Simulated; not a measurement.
# Ta5O: from a guess to a relaxed structure, part 3 of 3

The task: take a trial cell of Ta5O to zero force and stress.

DFT PBE, scalar-relativistic, plane waves, PAW. Earlier steps stand in the parts before.

## 6. Final relaxation

The end of the coarse run is made exact in the group found at a tolerance of 0.06 Å and reduced to its primitive cell.

The input, input.yaml:

```yaml
crystal:
  lattice:
    - [5.42478218, 0.0, 0.0]
    - [-2.71239109, 4.6979991779, 0.0]
    - [0.0, 0.0, 4.7629560707]
  atoms:
    - { symbol: Ta, position: [0.5, 0.0, 0.5] }
    - { symbol: Ta, position: [0.5, 0.5, 0.5] }
    - { symbol: Ta, position: [0.0, 0.5, 0.5] }
    - { symbol: Ta, position: [0.3333333333, 0.6666666667, 0.0] }
    - { symbol: Ta, position: [0.6666666667, 0.3333333333, 0.0] }
    - { symbol: O, position: [0.0, 0.0, 0.0] }
basis:
  ecutwfc: 420
kpoints:
  mp_grid: { grid: [12, 12, 8] }
hamiltonian:
  xc: pbe
scf:
  occupations: { method: gaussian, width: 0.1 }
output:
  forces: true
  stress: true
  eigenvalues: true
  write_density: true
  write_potential: true
  elf: true
  volumetric_format: npy
relax:
  adjacent_minimum: "off"
  f_tol: 0.01
  max_steps: 80
  cell: { stress_tol: 0.05 }
```

The run is started by

```bash
> dft run input.yaml --threads 1 --pin off --max-ram 2560MiB --backend cpu --events-out ev --progress --plain --runs-dir out
```

The log of the run:

```text
Warning: RAYON_NUM_THREADS=1 ignored (pool sized by the plan → 1); use --threads N
Engine: dft, x86_64-unknown-linux-gnu
Pseudopotentials: kind: paw
Pseudopotential: Ta, paw, valence charge 13, recommended cutoff 420 eV (normal), Ta.paw
Pseudopotential: O, paw, valence charge 6, recommended cutoff 420 eV (normal), O.paw
Functional definition: PBE
  parameter kappa = 0.804
  parameter beta = 0.06672455060314922
  exchange = pbe_x(kappa = kappa, mu = beta*pi^2/3)
  correlation = pbe_c(beta = beta)
Crystal: 6 atoms, lattice volume = 121.387 Å³
Basis set: ecut = 420 eV, 2361 PW (Γ), exchange–correlation on 80×80×64 points (8 copies of the dense FFT grid, shifted against one another)
Bands: 43, of which v1, the nominal top of the filled ones, is band 36 counted from 1 (35 counted from 0)
Symmetry: 24 space group operations
Space group: P6/mmm (ITA 191), of the structure as read, at distance tolerance 5.0e-5 Å
k-points: 95 of 1152
Non-local potential: Ta, projectors of the file, l = 0: 3, l = 1: 2, l = 2: 2, l = 3: 1
Non-local potential: O, projectors of the file, l = 0: 2, l = 1: 2, l = 2: 1
PAW form: soft (Blöchl's): semilocal exchange-correlation on the pseudo side does not see the compensation charge
PAW one-centre angular grid: Ta, 590 points (default); XC on 64 Gauss nodes
PAW one-centre angular grid: O, 110 points (default); XC on 64 Gauss nodes
Initial density: superposition of atomic densities (neutral atoms: chi_scale 0, normalization atom), corrected by the library's trained network
Initial wavefunctions: pseudopotential atomic-orbital guess
Functional: x = pbe(κ = 0.804, μ = 0.2195149727645171), c = pbe(β = 0.06672455060314922)
SCF iter   1: F=—  HF=-50219.073244 eV  |F-HF|=—  |Δ(HF+E_count)|=         —  Δρ=2.26e-2  dr2=1.13e0  ethr=1.77e-3  ⟨swp⟩=6.4  Hψ=16724  notcnv=0
preconditioner: auto → Kerker (q_TF=auto, 2.495 Å⁻¹)  [metal: Δε(μ)=0.002 eV  Ē_g=4.219 eV  σ=0.100 eV  W_gap=0.01  n_scr=26 (ndim 8)  ℏωp=18.8 eV  f_vac=0.001  D(μ)=9.12/eV (n_scr^D=94)]
SCF iter   2: F=—  HF=-50219.015521 eV  |F-HF|=—  |Δ(HF+E_count)|=   5.77e-2  Δρ=1.26e-2  dr2=3.57e-1  ethr=1.59e-3  ⟨swp⟩=1.1  Hψ=4861  notcnv=0  defer=1
SCF iter   3: F=—  HF=-50218.988657 eV  |F-HF|=—  |Δ(HF+E_count)|=   2.69e-2  Δρ=1.06e-3  dr2=2.38e-3  ethr=5.02e-4  ⟨swp⟩=1.7  Hψ=4064  notcnv=0  defer=2
SCF iter   4: F=—  HF=-50218.988746 eV  |F-HF|=—  |Δ(HF+E_count)|=   8.84e-5  Δρ=3.32e-4  dr2=1.99e-4  ethr=3.35e-6  ⟨swp⟩=2.0  Hψ=5447  notcnv=0  defer=3
SCF iter   5: F=—  HF=-50218.988742 eV  |F-HF|=—  |Δ(HF+E_count)|=   3.41e-6  Δρ=8.46e-5  dr2=1.40e-5  ethr=2.80e-7  ⟨swp⟩=2.0  Hψ=5376  notcnv=0  defer=3
SCF iter   6: F=—  HF=-50218.988720 eV  |F-HF|=—  |Δ(HF+E_count)|=   2.23e-5  Δρ=3.09e-5  dr2=1.25e-6  ethr=1.97e-8  ⟨swp⟩=2.0  Hψ=5530  notcnv=0  defer=14
SCF iter   7: F=-50218.988720 eV  HF=-50218.988720 eV  |F-HF|=8.13e-9  |Δ(HF+E_count)|=   1.22e-7  Δρ=6.58e-6  dr2=7.91e-8  ethr=1.41e-10  ⟨swp⟩=14.3  Hψ=30982  notcnv=0
SCF 1 converged in 7 iterations: F = -50218.988720 eV  dr2 = 7.91e-8
relax step   1: F+E_penalty+E_count = -50218.98872004 eV  Δ(F+E_penalty+E_count) = +0.000e0 eV  max|allowed force component| = 6.476e-17 eV/Å  Δτ_max = 0.0000 Å  P = +0.276 GPa  Ω = 121.387 Å³  (7 SCF iters, dr2 threshold 1.00e-7 eV, accepted)
Crystal: 6 atoms, lattice volume = 122.142 Å³
Basis set: ecut = 420 eV, 2375 PW (Γ), exchange–correlation on 80×80×64 points (8 copies of the dense FFT grid, shifted against one another)
Initial density: handed on by an earlier stage of this run
Initial wavefunctions: those handed on with the density
iter 1 solved again at ethr=5.69e-5 eV; its pass at ethr=3.10e-3 eV (dr2=4.04e-2 eV) is discarded
SCF iter   1: F=—  HF=-50218.991363 eV  |F-HF|=—  |Δ(HF+E_count)|=         —  Δρ=4.30e-3  dr2=4.12e-2  ethr=5.69e-5  ⟨swp⟩=1.1  Hψ=18753  notcnv=0
preconditioner: auto → Kerker (q_TF=auto, 2.492 Å⁻¹)  [metal: Δε(μ)=0.005 eV  Ē_g=4.227 eV  σ=0.100 eV  W_gap=0.03  n_scr=26 (ndim 8)  ℏωp=18.7 eV  f_vac=0.000  D(μ)=8.68/eV (n_scr^D=94)]
SCF iter   2: F=—  HF=-50218.989067 eV  |F-HF|=—  |Δ(HF+E_count)|=   2.30e-3  Δρ=1.82e-3  dr2=9.07e-3  ethr=5.69e-5  ⟨swp⟩=1.0  Hψ=4085  notcnv=0
SCF iter   3: F=—  HF=-50218.988267 eV  |F-HF|=—  |Δ(HF+E_count)|=   8.00e-4  Δρ=2.11e-4  dr2=1.44e-4  ethr=1.28e-5  ⟨swp⟩=1.0  Hψ=4086  notcnv=0
SCF iter   4: F=—  HF=-50218.988204 eV  |F-HF|=—  |Δ(HF+E_count)|=   6.28e-5  Δρ=1.02e-4  dr2=1.72e-5  ethr=2.02e-7  ⟨swp⟩=2.0  Hψ=4908  notcnv=0
SCF iter   5: F=—  HF=-50218.988202 eV  |F-HF|=—  |Δ(HF+E_count)|=   2.45e-6  Δρ=2.15e-5  dr2=6.84e-7  ethr=2.43e-8  ⟨swp⟩=2.0  Hψ=5573  notcnv=0
SCF iter   6: F=-50218.988202 eV  HF=-50218.988202 eV  |F-HF|=2.70e-8  |Δ(HF+E_count)|=   1.66e-7  Δρ=7.15e-6  dr2=1.11e-7  ethr=8.45e-10  ⟨swp⟩=12.1  Hψ=29898  notcnv=0
SCF 2 converged in 6 iterations: F = -50218.988202 eV  dr2 = 1.11e-7
relax step   2: F+E_penalty+E_count = -50218.98820202 eV  Δ(F+E_penalty+E_count) = +5.180e-4 eV  max|allowed force component| = 3.701e-17 eV/Å  Δτ_max = 0.0000 Å  P = -0.636 GPa  Ω = 122.142 Å³  energy of the carried Pulay correction = -7.062e-4 eV  (6 SCF iters, dr2 threshold 6.00e-7 eV, accepted)
Crystal: 6 atoms, lattice volume = 121.668 Å³
iter 1 solved again at ethr=1.82e-5 eV; its pass at ethr=3.10e-3 eV (dr2=1.30e-2 eV) is discarded
SCF iter   1: F=—  HF=-50218.990594 eV  |F-HF|=—  |Δ(HF+E_count)|=         —  Δρ=2.40e-3  dr2=1.29e-2  ethr=1.82e-5  ⟨swp⟩=1.0  Hψ=15348  notcnv=0
preconditioner: auto → Kerker (q_TF=auto, 2.494 Å⁻¹)  [metal: Δε(μ)=0.003 eV  Ē_g=4.229 eV  σ=0.100 eV  W_gap=0.02  n_scr=26 (ndim 8)  ℏωp=18.7 eV  f_vac=0.000  D(μ)=8.92/eV (n_scr^D=94)]
SCF iter   2: F=—  HF=-50218.989993 eV  |F-HF|=—  |Δ(HF+E_count)|=   6.01e-4  Δρ=1.10e-3  dr2=3.23e-3  ethr=1.82e-5  ⟨swp⟩=1.0  Hψ=4085  notcnv=0
SCF iter   3: F=—  HF=-50218.989755 eV  |F-HF|=—  |Δ(HF+E_count)|=   2.37e-4  Δρ=1.14e-4  dr2=4.85e-5  ethr=4.55e-6  ⟨swp⟩=1.0  Hψ=4085  notcnv=0
SCF iter   4: F=—  HF=-50218.989722 eV  |F-HF|=—  |Δ(HF+E_count)|=   3.31e-5  Δρ=5.01e-5  dr2=4.04e-6  ethr=6.83e-8  ⟨swp⟩=2.0  Hψ=5476  notcnv=0
iter 5 did not close the SCF: its close was put off for the readings that it lacked (scf_convergence_deferred on its scf_iter line)
SCF iter   5: F=-50218.989722 eV  HF=-50218.989722 eV  |F-HF|=2.57e-8  |Δ(HF+E_count)|=   2.54e-7  Δρ=1.23e-5  dr2=2.67e-7  ethr=5.69e-9  ⟨swp⟩=2.0  Hψ=5523  notcnv=0
SCF iter   6: F=-50218.989722 eV  HF=-50218.989722 eV  |F-HF|=3.31e-9  |Δ(HF+E_count)|=   4.45e-8  Δρ=3.49e-6  dr2=2.76e-8  ethr=3.76e-10  ⟨swp⟩=8.2  Hψ=27578  notcnv=0
SCF 3 converged in 6 iterations: F = -50218.989722 eV  dr2 = 2.76e-8
relax step   3: F+E_penalty+E_count = -50218.98972211 eV  Δ(F+E_penalty+E_count) = -1.520e-3 eV  max|allowed force component| = 7.710e-18 eV/Å  Δτ_max = 0.0000 Å  P = -0.128 GPa  Ω = 121.668 Å³  energy of the carried Pulay correction = -2.819e-4 eV  (6 SCF iters, dr2 threshold 6.00e-7 eV, accepted)
Crystal: 6 atoms, lattice volume = 121.499 Å³
Basis set: ecut = 420 eV, 2363 PW (Γ), exchange–correlation on 80×80×64 points (8 copies of the dense FFT grid, shifted against one another)
iter 1 solved again at ethr=2.76e-6 eV; its pass at ethr=3.10e-3 eV (dr2=1.96e-3 eV) is discarded
SCF iter   1: F=—  HF=-50218.990302 eV  |F-HF|=—  |Δ(HF+E_count)|=         —  Δρ=7.94e-4  dr2=2.08e-3  ethr=2.76e-6  ⟨swp⟩=2.0  Hψ=18694  notcnv=0
preconditioner: auto → Kerker (q_TF=auto, 2.495 Å⁻¹)  [metal: Δε(μ)=0.001 eV  Ē_g=4.236 eV  σ=0.100 eV  W_gap=0.01  n_scr=26 (ndim 8)  ℏωp=18.8 eV  f_vac=0.000  D(μ)=8.91/eV (n_scr^D=94)]
SCF iter   2: F=—  HF=-50218.990149 eV  |F-HF|=—  |Δ(HF+E_count)|=   1.53e-4  Δρ=3.73e-4  dr2=4.39e-4  ethr=2.76e-6  ⟨swp⟩=1.0  Hψ=4085  notcnv=0
SCF iter   3: F=—  HF=-50218.990103 eV  |F-HF|=—  |Δ(HF+E_count)|=   4.60e-5  Δρ=5.67e-5  dr2=9.62e-6  ethr=6.19e-7  ⟨swp⟩=1.1  Hψ=4097  notcnv=0
SCF iter   4: F=—  HF=-50218.990070 eV  |F-HF|=—  |Δ(HF+E_count)|=   3.25e-5  Δρ=1.69e-5  dr2=5.46e-7  ethr=1.35e-8  ⟨swp⟩=2.1  Hψ=5255  notcnv=0
iter 5 did not close the SCF: its close was put off for the readings that it lacked (scf_convergence_deferred on its scf_iter line)
SCF iter   5: F=-50218.990070 eV  HF=-50218.990070 eV  |F-HF|=2.60e-8  |Δ(HF+E_count)|=   7.37e-8  Δρ=6.50e-6  dr2=5.38e-8  ethr=7.69e-10  ⟨swp⟩=2.0  Hψ=5433  notcnv=0
SCF iter   6: F=-50218.990070 eV  HF=-50218.990070 eV  |F-HF|=4.51e-10  |Δ(HF+E_count)|=   2.10e-9  Δρ=1.27e-6  dr2=2.65e-9  ethr=7.57e-11  ⟨swp⟩=8.2  Hψ=26090  notcnv=0
SCF 4 converged in 6 iterations: F = -50218.990070 eV  dr2 = 2.65e-9
relax step   4: F+E_penalty+E_count = -50218.99007007 eV  Δ(F+E_penalty+E_count) = -3.480e-4 eV  max|allowed force component| = 2.776e-17 eV/Å  Δτ_max = 0.0000 Å  P = -0.002 GPa  Ω = 121.499 Å³  energy of the carried Pulay correction = -1.479e-4 eV  (6 SCF iters, dr2 threshold 8.45e-8 eV, accepted)
Basis set: ecut = 420 eV, 2363 PW (Γ), exchange–correlation on 80×80×72 points (8 copies of the dense FFT grid, shifted against one another)
Initial wavefunctions: pseudopotential atomic-orbital guess (no wavefunctions were taken with the density)
iter 1 solved again at ethr=1.18e-6 eV; its pass at ethr=3.10e-3 eV (dr2=8.40e-4 eV) is discarded
SCF iter   1: F=—  HF=-50218.990142 eV  |F-HF|=—  |Δ(HF+E_count)|=         —  Δρ=1.29e-4  dr2=5.60e-7  ethr=1.18e-6  ⟨swp⟩=3.0  Hψ=25900  notcnv=0
eigensolver tolerance schedule: the retry pair's looser diagonalisation over-reported the residual by 1499.53 of it (diagonalisation noise at 1.34 of the residual, at the tolerance the schedule requests for it); recorded, not acted on — ethr = c·dr2/N_el stays at c = 1.0e-1
preconditioner: auto → Kerker (q_TF=auto, 2.495 Å⁻¹)  [metal: Δε(μ)=0.005 eV  Ē_g=4.237 eV  σ=0.100 eV  W_gap=0.03  n_scr=26 (ndim 8)  ℏωp=18.8 eV  f_vac=0.000  D(μ)=8.92/eV (n_scr^D=94)]
SCF iter   2: F=—  HF=-50218.990228 eV  |F-HF|=—  |Δ(HF+E_count)|=   8.63e-5  Δρ=6.55e-5  dr2=1.20e-7  ethr=7.89e-10  ⟨swp⟩=3.0  Hψ=8046  notcnv=0
SCF iter   3: F=—  HF=-50218.990261 eV  |F-HF|=—  |Δ(HF+E_count)|=   3.21e-5  Δρ=4.42e-6  dr2=2.90e-9  ethr=1.70e-10  ⟨swp⟩=2.0  Hψ=5429  notcnv=0
SCF iter   4: F=—  HF=-50218.990261 eV  |F-HF|=—  |Δ(HF+E_count)|=   1.26e-7  Δρ=4.89e-7  dr2=2.48e-10  ethr=4.08e-12  ⟨swp⟩=2.0  Hψ=5443  notcnv=0
iter 5 did not close the SCF: its close was put off for the readings that it lacked (scf_convergence_deferred on its scf_iter line)
SCF iter   5: F=-50218.990261 eV  HF=-50218.990261 eV  |F-HF|=1.46e-11  |Δ(HF+E_count)|=  7.28e-11  Δρ=1.26e-7  dr2=2.84e-11  ethr=1.00e-12  ⟨swp⟩=1.1  Hψ=4109  notcnv=0
SCF iter   6: F=-50218.990261 eV  HF=-50218.990261 eV  |F-HF|=3.64e-11  |Δ(HF+E_count)|=  1.46e-11  Δρ=3.92e-8  dr2=3.28e-12  ethr=1.00e-12  ⟨swp⟩=6.4  Hψ=19214  notcnv=0
SCF 5 converged in 6 iterations: F = -50218.990261 eV  dr2 = 3.28e-12
relax step   5: F+E_penalty+E_count = -50218.99026066 eV  Δ(F+E_penalty+E_count) = -1.906e-4 eV  max|allowed force component| = 1.850e-17 eV/Å  Δτ_max = 0.0000 Å  P = +0.001 GPa  Ω = 121.499 Å³  stress off target by 2.68e-2 GPa  SCF on the basis re-selected at this cell (its energy is not comparable with the rows above)  (6 SCF iters)
basis re-selected at this cell: Δ(F+E_penalty+E_count) = -1.906e-4 eV, ΔP = +0.003 GPa vs the last step (what re-selecting the basis moved, of the pressure what is left beyond the Pulay correction that the steps carried, after the strain that the cell walked since its last selection, with what the two solves' SCF thresholds leave and, on support functions, any second-order correction that the steps lacked; it is no measure of the basis error at this ecutwfc). The dense FFT grid was sized anew with the basis: this SCF ran on 40×40×36 points, the steps before it on 40×40×32, so part of this shift can come from that change (see relax.cell in the input reference). This SCF's stress stands 2.68e-2 GPa from its target on what of the cell is left free (relax.cell.stress_tol is 5.00e-2 GPa) and its largest allowed force component is 1.85e-17 eV/Å (relax.f_tol is 1.00e-2 eV/Å): within both
SCF converged after 6 iterations
Free energy (F): -50218.990261 eV
Harris-Foulkes:  -50218.990261 eV  (|F-HF|=3.64e-11)
Internal energy: -50218.945640 eV  (E = F + TS)
E sigma→0 (E₀):  -50218.967951 eV
Entropy (-TS):   -0.044620 eV (-7.437 meV/atom)
Fermi energy:    13.442737 eV
--- Per-component energies (eV) ---
  E_band       = -827.314694
  E_kinetic    = 1991.807034
  E_local      = -4369.192121  (includes V_loc(G=0)·N_el)
  E_nonlocal   = 127.236279
  E_hartree    = 1562.085311
  E_xc         = -1158.385945
  E_vxc        = -1104.113531  (∫ρ·V_xc dr)
  E_paw        = -42139.176015  (= ΣΔE_a)
  E_vpaw       = -597.225861  (= ΣTr[D̂ρ^β])
  E_aug_tail   = 0.002915  (compensation charges beyond the density's cutoff)
  E_ewald      = -6233.323098
  E_smearing   = -0.044620  (= −TS)
  E_closure    = 0.000000  (closes the sum)
  Σ components = -50218.990261   (vs F -50218.990261, Δ=0.00e0)
--- Forces (eV/Å), atoms counted from 1 ---
  atom   1  Ta     0.00000000     0.00000000     0.00000000
  atom   2  Ta     0.00000000     0.00000000     0.00000000
  atom   3  Ta     0.00000000     0.00000000     0.00000000
  atom   4  Ta     0.00000000    -0.00000000     0.00000000
  atom   5  Ta     0.00000000     0.00000000     0.00000000
  atom   6  O     -0.00000000    -0.00000000     0.00000000
  max |Σ_I F_I| component: 4.63e-18 eV/Å
--- Stress (GPa, compression-positive) ---
       -0.012103       0.000000       0.000000
       -0.000000      -0.012103       0.000000
        0.000000       0.000000       0.026760
  P = ⅓ Tr σ = 0.0009 GPa (0.009 kbar)
--- Band table (eV; the first three rows and the last of 95) ---
  k-point 0: bands = ["-54.1712", "-54.1371", "-53.7967", "-53.6563", "-53.6563", "-21.2892", "-21.1849", "-20.8613", "-20.8613", "-20.7812", "-20.7812", "-20.6205", "-20.5088", "-20.5088", "-20.1881", "-20.1881", "-19.9944", "-19.8649", "-19.5606", "-19.5606", "-2.7228", "6.4884", "9.5192", "10.8246", "10.8246", "11.1001", "11.1343", "11.1343", "11.4142", "11.6147", "11.6147", "11.8694", "12.0070", "12.0070", "12.8784", "13.3778", "13.3778", "14.8210", "15.4222", "15.4222", "16.3969", "16.4718", "16.4718"]
  k-point 1: bands = ["-54.1697", "-54.1371", "-53.7983", "-53.6563", "-53.6563", "-21.3356", "-21.1400", "-20.8548", "-20.8548", "-20.8080", "-20.8080", "-20.5687", "-20.5140", "-20.5140", "-20.1588", "-20.1588", "-19.9944", "-19.9175", "-19.5627", "-19.5627", "-2.7207", "6.6437", "9.5852", "10.4714", "10.7129", "10.7129", "10.9795", "10.9795", "11.1217", "11.8513", "11.8513", "11.9964", "11.9964", "12.1868", "13.5530", "13.5530", "13.7131", "14.6253", "15.2630", "15.2630", "15.9317", "16.7432", "16.7432"]
  k-point 2: bands = ["-54.1662", "-54.1371", "-53.8021", "-53.6563", "-53.6563", "-21.4277", "-21.0119", "-20.8645", "-20.8645", "-20.8383", "-20.8383", "-20.5273", "-20.5273", "-20.4638", "-20.0964", "-20.0964", "-20.0643", "-19.9944", "-19.5680", "-19.5680", "-2.7158", "7.0649", "9.6313", "9.7607", "10.5407", "10.5407", "10.6363", "10.6363", "10.7452", "12.0961", "12.0961", "12.3908", "12.3908", "12.6139", "13.7596", "13.7596", "14.1562", "14.8974", "14.9945", "14.9945", "15.1287", "17.1483", "17.1483"]
  k-point 94: bands = ["-54.1491", "-54.1491", "-53.7324", "-53.7324", "-53.6562", "-20.9839", "-20.9839", "-20.9526", "-20.7864", "-20.7864", "-20.6478", "-20.5240", "-20.4246", "-20.4246", "-20.1819", "-20.1819", "-20.1029", "-20.1029", "-20.0254", "-19.7698", "-2.6952", "9.7669", "9.7669", "10.2264", "10.2743", "10.2743", "11.0377", "11.0377", "11.8194", "12.1224", "12.2148", "12.5223", "12.5223", "12.7914", "12.7914", "13.5607", "13.5607", "13.7211", "14.6734", "14.6734", "14.8344", "15.4085", "15.4085"]
--- Relaxed structure (4 steps of the walk, 4 accepted, 1 SCFs on fresh bases) ---
  F+E_penalty+E_count = -50218.99026066 eV   max|allowed force component| = 1.850e-17 eV/Å   (the final SCF, on the basis selected at the relaxed cell)
  cell:  # Å, volume = 121.4988 Å³
    - [5.410134389505782, 0.0, 0.0]
    - [-2.705067194752891, 4.685313819199822, 5.482147770924484e-34]
    - [0.0, 5.55794669545568e-34, 4.793197675015734]
  atoms:
    - { symbol: Ta, position: [0.5, -3.0176642813339294e-35, 0.49999999999999994] }
    - { symbol: Ta, position: [0.5, 0.5, 0.49999999999999994] }
    - { symbol: Ta, position: [-2.965621359598112e-35, 0.5, 0.49999999999999994] }
    - { symbol: Ta, position: [0.3333333333333333, 0.6666666666666667, 0.0] }
    - { symbol: Ta, position: [0.6666666666666667, 0.3333333333333333, 0.0] }
    - { symbol: O, position: [-1.0582253934185876e-35, 5.181272633988446e-35, 0.0] }
```

It took 5.5 min on 1 thread of AMD EPYC (Zen 3), shared host; peak memory 0.65 GiB.

Relaxation path:

```csv
step,E - E(step 1) (eV/cell),largest force component (eV/Å),pressure (GPa),volume (Å³)
1,0.0000,0.0000,0.28,121.39
2,0.0005,0.0000,-0.64,122.14
3,-0.0010,0.0000,-0.13,121.67
4,-0.0013,0.0000,0.00,121.50
5,-0.0015,0.0000,0.00,121.50
```

Step 1 is the start. Step 5 repeats the geometry before it on a plane-wave basis chosen anew for that cell, so its energy need not be comparable with the rows above.

|  | before | after | change |
| --- | --- | --- | --- |
| a (Å) | 5.425 | 5.410 | -0.3 % |
| b (Å) | 5.425 | 5.410 | -0.3 % |
| c (Å) | 4.763 | 4.793 | +0.6 % |
| volume (Å³/atom) | 20.23 | 20.25 | +0.1 % |
| shortest distance (Å) | 2.712 | 2.705 | -0.3 % |
| space group (0.01 Å) | P6/mmm | P6/mmm | same |

Forces and stress were held to the start's 24 operations: a distortion of lower symmetry was not tested.

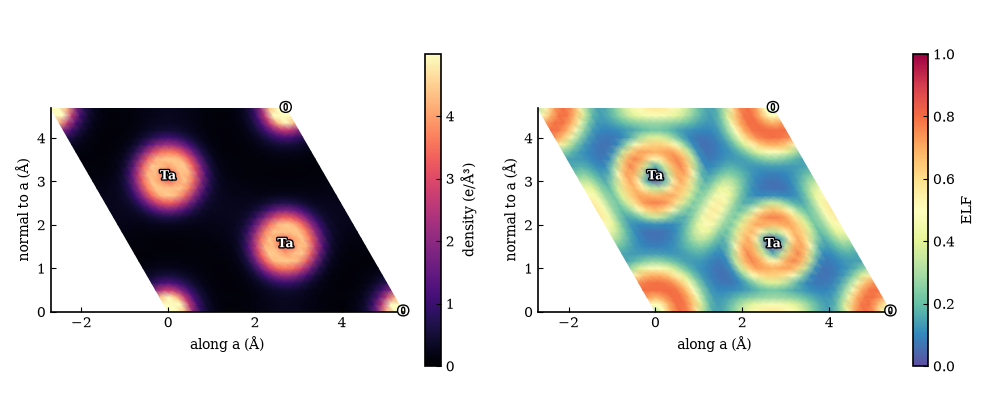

Density (left) and ELF (right) in a lattice plane of the grid's cell (edges 5.41 and 5.41 Å, at 1.000 of the third edge), which holds Ta and O. Only atoms in the plane are labelled; the density scale stops at 4.99 e/Å³. Both are smooth fields of the valence electrons: close to the nuclei they are not physical.

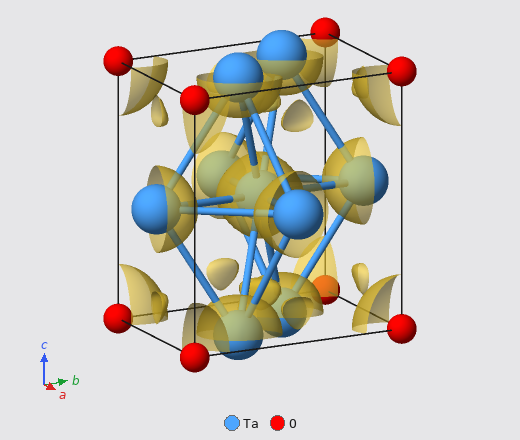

Surface of ELF = 0.60, drawn in one cell.

Maxima of ELF outside the ion cores: 0.87 in the shell around O, 0.6 Å from O; 0.66 between the atoms, 1.7 Å from Ta.

## 7. Results

What follows sums up all 3 parts. Changes of volume or cell count from the first structure of part 1.

```
                                                              quantity                                                                       value
                                symmetry at the end (tolerance 0.05 Å)                                                space group P6/mmm (No. 191)
                                                     conventional cell  a = 5.410 Å, b = 5.410 Å, c = 4.793 Å, α = 90.00°, β = 90.00°, γ = 120.00°
                                                                volume                                                               20.25 Å³/atom
energy over the elements (uncorrected; H, N, O, F and Cl as molecules)                                                               +1.21 eV/atom
                                                       gap on the mesh                                                                none (metal)
```

**Reading.** The space group P6/mmm (No. 191) is kept, and the volume per atom grows by 22.3 % from the first guess. With a positive formation energy it can't be a ground state. No finished test with a distortion of lower symmetry is shown, so the end may be a saddle point. The runs treat Ta without spin-orbit coupling. A spin-polarised run here lost its starting moments, which speaks against magnetism, though one start doesn't rule it out. Other magnetic orders were not searched.
